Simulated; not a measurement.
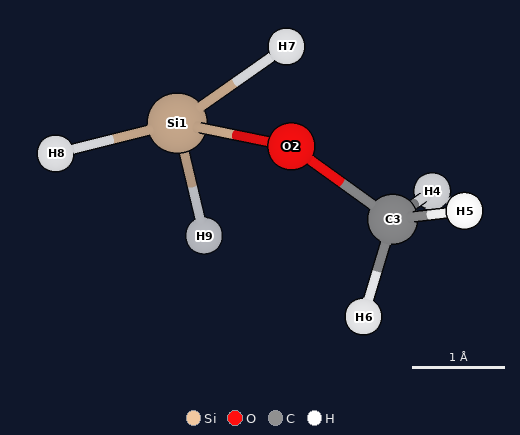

The starting structure (ball-and-stick view, seen at a tilt; atoms are numbered from 1 in the order of the input).

# Molecular dynamics, with input and output: CH₆OSi (part 1 of 3)

CH₆OSi, computed with RKS LDA/cc-pVDZ.

It belongs to a series of runs on one base structure; here: dynamics from the highest image of the converged band. Figures and captions count atoms from 1; the log counts them from 0 in places.

Input
```yaml
crystal:
  periodic: [false, false, false]
  atoms:
    - { symbol: Si, position_ang: [0.140822, -0.00193, -0.355815] }
    - { symbol: O, position_ang: [0.685219, 0.320668, 1.457123] }
    - { symbol: C, position_ang: [-0.029871, -0.452285, 2.399799] }
    - { symbol: H, position_ang: [-0.106666, -1.524474, 2.08826] }
    - { symbol: H, position_ang: [0.487836, -0.401328, 3.382312] }
    - { symbol: H, position_ang: [-1.06655, -0.052898, 2.49988] }
    - { symbol: H, position_ang: [1.36492, -0.428668, 0.638771] }
    - { symbol: H, position_ang: [-0.063868, 1.409697, -0.893114] }
    - { symbol: H, position_ang: [-1.281943, -0.512782, -0.138518] }
basis:
  gaussian: { orbitals: cc-pVDZ }
hamiltonian:
  xc: lda
md:
  timestep: 0.5
  n_steps: 200
  ensemble: nve
  temperature: 100.0
  initial_velocities: maxwell_boltzmann
  seed: 7704
```

Hardware: 2 threads of Arm Neoverse V2, 24 GiB of memory available, shared host.

Launched with:
```bash
dft run input.yaml --threads 2 --pin off --max-ram 3072MiB --backend cpu --events-out ev --progress --plain --runs-dir out
```

Output
```
Engine: dft, aarch64-unknown-linux-gnu
Functional definition: SPW92
  exchange = slater_x
  correlation = pw_c
901 factors; their error is unknown
mean field evaluation 1: about -10993.5660 eV, gradient 5.0e1 eV
mean field evaluation 2: about -10955.8234 eV, gradient 1.4e2 eV
mean field evaluation 4: about -10999.1035 eV, gradient 1.2e1 eV
mean field evaluation 8: about -10999.3907 eV, gradient 2.4e-1 eV
mean field evaluation 16: about -10999.3615 eV, gradient 1.1e-4 eV
mean field -10999.36153186 eV, -404.2190806610 hartree, gradient 4.7e-5 eV, S^2 0.000000; 0 other end points of the search recorded, 0 dependent functions left out
the calculation of the forces begins
reference -10999.36156341 eV, -404.2190818202 hartree; 17, 17 occupied and 59, 59 virtual orbitals, 901 factors
md step     0: t =     0.00 fs  T =   100.0 K  F+E_penalty+E_count = -10999.36153186 eV  E_kin = 0.090482 eV  conserved = -10999.27104986 eV  (26 SCF iters)
these checks for a lower state are left out or cut short: starts, cluster_reference, orbital_swaps, neighbouring_geometries, increment
901 factors; their error is unknown
mean field -10999.35921774 eV, -404.2189956184 hartree, gradient 7.4e-6 eV, S^2 0.000000; 0 other end points of the search recorded, 0 dependent functions left out
the calculation of the forces begins
reference -10999.35924926 eV, -404.2189967768 hartree; 17, 17 occupied and 59, 59 virtual orbitals, 901 factors
md step     1: t =     0.50 fs  T =    97.5 K  F+E_penalty+E_count = -10999.35921774 eV  E_kin = 0.088203 eV  conserved = -10999.27101523 eV  (30 SCF iters)
[... from here on the SCF iterations and repeated set-up lines of each step are left out, up to the last step ...]
md step     2: t =     1.00 fs  T =    90.5 K  F+E_penalty+E_count = -10999.35277039 eV  E_kin = 0.081841 eV  conserved = -10999.27092921 eV  (29 SCF iters)
md step     3: t =     1.50 fs  T =    80.4 K  F+E_penalty+E_count = -10999.34352905 eV  E_kin = 0.072714 eV  conserved = -10999.27081489 eV  (29 SCF iters)
md step     4: t =     2.00 fs  T =    69.2 K  F+E_penalty+E_count = -10999.33328307 eV  E_kin = 0.062582 eV  conserved = -10999.27070134 eV  (30 SCF iters)
md step     5: t =     2.50 fs  T =    58.8 K  F+E_penalty+E_count = -10999.32381703 eV  E_kin = 0.053202 eV  conserved = -10999.27061544 eV  (29 SCF iters)
md step     6: t =     3.00 fs  T =    50.7 K  F+E_penalty+E_count = -10999.31649018 eV  E_kin = 0.045916 eV  conserved = -10999.27057379 eV  (29 SCF iters)
md step     7: t =     3.50 fs  T =    45.7 K  F+E_penalty+E_count = -10999.31196837 eV  E_kin = 0.041389 eV  conserved = -10999.27057980 eV  (22 SCF iters)
md step     8: t =     4.00 fs  T =    43.7 K  F+E_penalty+E_count = -10999.31016874 eV  E_kin = 0.039545 eV  conserved = -10999.27062341 eV  (29 SCF iters)
md step     9: t =     4.50 fs  T =    43.9 K  F+E_penalty+E_count = -10999.31041409 eV  E_kin = 0.039728 eV  conserved = -10999.27068580 eV  (29 SCF iters)
md step    10: t =     5.00 fs  T =    45.3 K  F+E_penalty+E_count = -10999.31172704 eV  E_kin = 0.040981 eV  conserved = -10999.27074569 eV  (29 SCF iters)
md step    11: t =     5.50 fs  T =    46.8 K  F+E_penalty+E_count = -10999.31316545 eV  E_kin = 0.042380 eV  conserved = -10999.27078535 eV  (29 SCF iters)
md step    12: t =     6.00 fs  T =    47.9 K  F+E_penalty+E_count = -10999.31410406 eV  E_kin = 0.043309 eV  conserved = -10999.27079498 eV  (29 SCF iters)
md step    13: t =     6.50 fs  T =    48.2 K  F+E_penalty+E_count = -10999.31439204 eV  E_kin = 0.043618 eV  conserved = -10999.27077449 eV  (30 SCF iters)
md step    14: t =     7.00 fs  T =    48.2 K  F+E_penalty+E_count = -10999.31435287 eV  E_kin = 0.043619 eV  conserved = -10999.27073380 eV  (29 SCF iters)
md step    15: t =     7.50 fs  T =    48.6 K  F+E_penalty+E_count = -10999.31462849 eV  E_kin = 0.043939 eV  conserved = -10999.27068943 eV  (29 SCF iters)
md step    16: t =     8.00 fs  T =    50.0 K  F+E_penalty+E_count = -10999.31591766 eV  E_kin = 0.045258 eV  conserved = -10999.27065980 eV  (29 SCF iters)
md step    17: t =     8.50 fs  T =    53.1 K  F+E_penalty+E_count = -10999.31869271 eV  E_kin = 0.048036 eV  conserved = -10999.27065719 eV  (29 SCF iters)
md step    18: t =     9.00 fs  T =    57.8 K  F+E_penalty+E_count = -10999.32300508 eV  E_kin = 0.052321 eV  conserved = -10999.27068362 eV  (27 SCF iters)
md step    19: t =     9.50 fs  T =    63.8 K  F+E_penalty+E_count = -10999.32845789 eV  E_kin = 0.057730 eV  conserved = -10999.27072824 eV  (29 SCF iters)
md step    20: t =    10.00 fs  T =    70.3 K  F+E_penalty+E_count = -10999.33437081 eV  E_kin = 0.063599 eV  conserved = -10999.27077213 eV  (29 SCF iters)
md step    21: t =    10.50 fs  T =    76.6 K  F+E_penalty+E_count = -10999.34007708 eV  E_kin = 0.069283 eV  conserved = -10999.27079452 eV  (29 SCF iters)
md step    22: t =    11.00 fs  T =    82.3 K  F+E_penalty+E_count = -10999.34524574 eV  E_kin = 0.074465 eV  conserved = -10999.27078098 eV  (29 SCF iters)
md step    23: t =    11.50 fs  T =    87.7 K  F+E_penalty+E_count = -10999.35010870 eV  E_kin = 0.079380 eV  conserved = -10999.27072852 eV  (29 SCF iters)
md step    24: t =    12.00 fs  T =    93.8 K  F+E_penalty+E_count = -10999.35550987 eV  E_kin = 0.084863 eV  conserved = -10999.27064718 eV  (29 SCF iters)
md step    25: t =    12.50 fs  T =   101.9 K  F+E_penalty+E_count = -10999.36275053 eV  E_kin = 0.092193 eV  conserved = -10999.27055767 eV  (29 SCF iters)
md step    26: t =    13.00 fs  T =   113.6 K  F+E_penalty+E_count = -10999.37326597 eV  E_kin = 0.102779 eV  conserved = -10999.27048698 eV  (29 SCF iters)
md step    27: t =    13.50 fs  T =   130.1 K  F+E_penalty+E_count = -10999.38821258 eV  E_kin = 0.117752 eV  conserved = -10999.27046030 eV  (29 SCF iters)
md step    28: t =    14.00 fs  T =   152.1 K  F+E_penalty+E_count = -10999.40807932 eV  E_kin = 0.137584 eV  conserved = -10999.27049489 eV  (29 SCF iters)
md step    29: t =    14.50 fs  T =   178.9 K  F+E_penalty+E_count = -10999.43242953 eV  E_kin = 0.161834 eV  conserved = -10999.27059509 eV  (29 SCF iters)
md step    30: t =    15.00 fs  T =   209.0 K  F+E_penalty+E_count = -10999.45985012 eV  E_kin = 0.189099 eV  conserved = -10999.27075071 eV  (29 SCF iters)
md step    31: t =    15.50 fs  T =   240.0 K  F+E_penalty+E_count = -10999.48813314 eV  E_kin = 0.217195 eV  conserved = -10999.27093831 eV  (29 SCF iters)
md step    32: t =    16.00 fs  T =   269.2 K  F+E_penalty+E_count = -10999.51467080 eV  E_kin = 0.243550 eV  conserved = -10999.27112045 eV  (28 SCF iters)
md step    33: t =    16.50 fs  T =   293.8 K  F+E_penalty+E_count = -10999.53704307 eV  E_kin = 0.265794 eV  conserved = -10999.27124928 eV  (27 SCF iters)
md step    34: t =    17.00 fs  T =   312.2 K  F+E_penalty+E_count = -10999.55375379 eV  E_kin = 0.282484 eV  conserved = -10999.27126973 eV  (27 SCF iters)
md step    35: t =    17.50 fs  T =   324.8 K  F+E_penalty+E_count = -10999.56501171 eV  E_kin = 0.293870 eV  conserved = -10999.27114177 eV  (27 SCF iters)
md step    36: t =    18.00 fs  T =   334.2 K  F+E_penalty+E_count = -10999.57322755 eV  E_kin = 0.302349 eV  conserved = -10999.27087815 eV  (27 SCF iters)
md step    37: t =    18.50 fs  T =   344.9 K  F+E_penalty+E_count = -10999.58268453 eV  E_kin = 0.312105 eV  conserved = -10999.27057952 eV  (26 SCF iters)
md step    38: t =    19.00 fs  T =   362.0 K  F+E_penalty+E_count = -10999.59796206 eV  E_kin = 0.327550 eV  conserved = -10999.27041242 eV  (27 SCF iters)
md step    39: t =    19.50 fs  T =   387.9 K  F+E_penalty+E_count = -10999.62151286 eV  E_kin = 0.351003 eV  conserved = -10999.27050940 eV  (27 SCF iters)
md step    40: t =    20.00 fs  T =   421.1 K  F+E_penalty+E_count = -10999.65183820 eV  E_kin = 0.380979 eV  conserved = -10999.27085925 eV  (27 SCF iters)
md step    41: t =    20.50 fs  T =   455.8 K  F+E_penalty+E_count = -10999.68375490 eV  E_kin = 0.412454 eV  conserved = -10999.27130104 eV  (27 SCF iters)
md step    42: t =    21.00 fs  T =   485.4 K  F+E_penalty+E_count = -10999.71079518 eV  E_kin = 0.439162 eV  conserved = -10999.27163359 eV  (27 SCF iters)
md step    43: t =    21.50 fs  T =   504.5 K  F+E_penalty+E_count = -10999.72818498 eV  E_kin = 0.456450 eV  conserved = -10999.27173495 eV  (27 SCF iters)
md step    44: t =    22.00 fs  T =   511.8 K  F+E_penalty+E_count = -10999.73468486 eV  E_kin = 0.463084 eV  conserved = -10999.27160060 eV  (27 SCF iters)
md step    45: t =    22.50 fs  T =   509.9 K  F+E_penalty+E_count = -10999.73268940 eV  E_kin = 0.461381 eV  conserved = -10999.27130851 eV  (27 SCF iters)
md step    46: t =    23.00 fs  T =   504.1 K  F+E_penalty+E_count = -10999.72704595 eV  E_kin = 0.456079 eV  conserved = -10999.27096662 eV  (27 SCF iters)
md step    47: t =    23.50 fs  T =   500.3 K  F+E_penalty+E_count = -10999.72336219 eV  E_kin = 0.452685 eV  conserved = -10999.27067757 eV  (27 SCF iters)
md step    48: t =    24.00 fs  T =   503.8 K  F+E_penalty+E_count = -10999.72636001 eV  E_kin = 0.455837 eV  conserved = -10999.27052253 eV  (27 SCF iters)
md step    49: t =    24.50 fs  T =   517.2 K  F+E_penalty+E_count = -10999.73856339 eV  E_kin = 0.468012 eV  conserved = -10999.27055186 eV  (27 SCF iters)
md step    50: t =    25.00 fs  T =   540.1 K  F+E_penalty+E_count = -10999.75948914 eV  E_kin = 0.488714 eV  conserved = -10999.27077516 eV  (27 SCF iters)
md step    51: t =    25.50 fs  T =   568.5 K  F+E_penalty+E_count = -10999.78551100 eV  E_kin = 0.514362 eV  conserved = -10999.27114858 eV  (27 SCF iters)
md step    52: t =    26.00 fs  T =   595.7 K  F+E_penalty+E_count = -10999.81059281 eV  E_kin = 0.539029 eV  conserved = -10999.27156406 eV  (27 SCF iters)
md step    53: t =    26.50 fs  T =   614.7 K  F+E_penalty+E_count = -10999.82802571 eV  E_kin = 0.556169 eV  conserved = -10999.27185669 eV  (27 SCF iters)
md step    54: t =    27.00 fs  T =   620.2 K  F+E_penalty+E_count = -10999.83300352 eV  E_kin = 0.561148 eV  conserved = -10999.27185504 eV  (28 SCF iters)
md step    55: t =    27.50 fs  T =   612.0 K  F+E_penalty+E_count = -10999.82520712 eV  E_kin = 0.553718 eV  conserved = -10999.27148923 eV  (28 SCF iters)
md step    56: t =    28.00 fs  T =   595.6 K  F+E_penalty+E_count = -10999.80977035 eV  E_kin = 0.538866 eV  conserved = -10999.27090414 eV  (28 SCF iters)
md step    57: t =    28.50 fs  T =   579.8 K  F+E_penalty+E_count = -10999.79507757 eV  E_kin = 0.524642 eV  conserved = -10999.27043578 eV  (27 SCF iters)
md step    58: t =    29.00 fs  T =   572.0 K  F+E_penalty+E_count = -10999.78788840 eV  E_kin = 0.517512 eV  conserved = -10999.27037639 eV  (28 SCF iters)
md step    59: t =    29.50 fs  T =   573.0 K  F+E_penalty+E_count = -10999.78915869 eV  E_kin = 0.518435 eV  conserved = -10999.27072390 eV  (28 SCF iters)
md step    60: t =    30.00 fs  T =   577.8 K  F+E_penalty+E_count = -10999.79402849 eV  E_kin = 0.522826 eV  conserved = -10999.27120204 eV  (28 SCF iters)
md step    61: t =    30.50 fs  T =   579.3 K  F+E_penalty+E_count = -10999.79571589 eV  E_kin = 0.524196 eV  conserved = -10999.27151999 eV  (28 SCF iters)
md step    62: t =    31.00 fs  T =   572.7 K  F+E_penalty+E_count = -10999.78974437 eV  E_kin = 0.518176 eV  conserved = -10999.27156861 eV  (27 SCF iters)
md step    63: t =    31.50 fs  T =   557.3 K  F+E_penalty+E_count = -10999.77564994 eV  E_kin = 0.504240 eV  conserved = -10999.27141015 eV  (28 SCF iters)
md step    64: t =    32.00 fs  T =   536.0 K  F+E_penalty+E_count = -10999.75614869 eV  E_kin = 0.484982 eV  conserved = -10999.27116676 eV  (27 SCF iters)
md step    65: t =    32.50 fs  T =   513.2 K  F+E_penalty+E_count = -10999.73530122 eV  E_kin = 0.464362 eV  conserved = -10999.27093874 eV  (27 SCF iters)
md step    66: t =    33.00 fs  T =   493.1 K  F+E_penalty+E_count = -10999.71691173 eV  E_kin = 0.446127 eV  conserved = -10999.27078495 eV  (27 SCF iters)
md step    67: t =    33.50 fs  T =   478.3 K  F+E_penalty+E_count = -10999.70353068 eV  E_kin = 0.432795 eV  conserved = -10999.27073615 eV  (27 SCF iters)
md step    68: t =    34.00 fs  T =   469.8 K  F+E_penalty+E_count = -10999.69591559 eV  E_kin = 0.425107 eV  conserved = -10999.27080900 eV  (28 SCF iters)
md step    69: t =    34.50 fs  T =   466.1 K  F+E_penalty+E_count = -10999.69276926 eV  E_kin = 0.421766 eV  conserved = -10999.27100311 eV  (27 SCF iters)
md step    70: t =    35.00 fs  T =   463.7 K  F+E_penalty+E_count = -10999.69080432 eV  E_kin = 0.419522 eV  conserved = -10999.27128194 eV  (27 SCF iters)
md step    71: t =    35.50 fs  T =   457.4 K  F+E_penalty+E_count = -10999.68542446 eV  E_kin = 0.413878 eV  conserved = -10999.27154605 eV  (27 SCF iters)
md step    72: t =    36.00 fs  T =   442.9 K  F+E_penalty+E_count = -10999.67234922 eV  E_kin = 0.400710 eV  conserved = -10999.27163926 eV  (27 SCF iters)
md step    73: t =    36.50 fs  T =   418.4 K  F+E_penalty+E_count = -10999.65001726 eV  E_kin = 0.378594 eV  conserved = -10999.27142322 eV  (27 SCF iters)
md step    74: t =    37.00 fs  T =   387.5 K  F+E_penalty+E_count = -10999.62156910 eV  E_kin = 0.350648 eV  conserved = -10999.27092069 eV  (27 SCF iters)
md step    75: t =    37.50 fs  T =   358.0 K  F+E_penalty+E_count = -10999.59435067 eV  E_kin = 0.323951 eV  conserved = -10999.27040001 eV  (27 SCF iters)
md step    76: t =    38.00 fs  T =   337.8 K  F+E_penalty+E_count = -10999.57589810 eV  E_kin = 0.305673 eV  conserved = -10999.27022498 eV  (27 SCF iters)
md step    77: t =    38.50 fs  T =   329.5 K  F+E_penalty+E_count = -10999.56870055 eV  E_kin = 0.298173 eV  conserved = -10999.27052713 eV  (25 SCF iters)
md step    78: t =    39.00 fs  T =   328.5 K  F+E_penalty+E_count = -10999.56833375 eV  E_kin = 0.297269 eV  conserved = -10999.27106514 eV  (27 SCF iters)
md step    79: t =    39.50 fs  T =   326.5 K  F+E_penalty+E_count = -10999.56689509 eV  E_kin = 0.295439 eV  conserved = -10999.27145585 eV  (27 SCF iters)
md step    80: t =    40.00 fs  T =   317.3 K  F+E_penalty+E_count = -10999.55856823 eV  E_kin = 0.287078 eV  conserved = -10999.27148991 eV  (27 SCF iters)
md step    81: t =    40.50 fs  T =   300.2 K  F+E_penalty+E_count = -10999.54282987 eV  E_kin = 0.271614 eV  conserved = -10999.27121561 eV  (27 SCF iters)
md step    82: t =    41.00 fs  T =   279.7 K  F+E_penalty+E_count = -10999.52389298 eV  E_kin = 0.253074 eV  conserved = -10999.27081852 eV  (27 SCF iters)
md step    83: t =    41.50 fs  T =   262.5 K  F+E_penalty+E_count = -10999.50796948 eV  E_kin = 0.237488 eV  conserved = -10999.27048113 eV  (27 SCF iters)
md step    84: t =    42.00 fs  T =   254.3 K  F+E_penalty+E_count = -10999.50042612 eV  E_kin = 0.230109 eV  conserved = -10999.27031662 eV  (27 SCF iters)
md step    85: t =    42.50 fs  T =   258.1 K  F+E_penalty+E_count = -10999.50393093 eV  E_kin = 0.233566 eV  conserved = -10999.27036459 eV  (27 SCF iters)
md step    86: t =    43.00 fs  T =   273.1 K  F+E_penalty+E_count = -10999.51775301 eV  E_kin = 0.247144 eV  conserved = -10999.27060914 eV  (27 SCF iters)
md step    87: t =    43.50 fs  T =   295.1 K  F+E_penalty+E_count = -10999.53799259 eV  E_kin = 0.267001 eV  conserved = -10999.27099197 eV  (27 SCF iters)
md step    88: t =    44.00 fs  T =   317.3 K  F+E_penalty+E_count = -10999.55855327 eV  E_kin = 0.287142 eV  conserved = -10999.27141097 eV  (27 SCF iters)
md step    89: t =    44.50 fs  T =   332.8 K  F+E_penalty+E_count = -10999.57284475 eV  E_kin = 0.301130 eV  conserved = -10999.27171489 eV  (27 SCF iters)
```

The LDA/cc-pVDZ dynamics run behind this (9 atoms in its input) needed 1.9 min (wall time) on 2 threads of Arm Neoverse V2. The machine was shared with other jobs. The program was a development build.
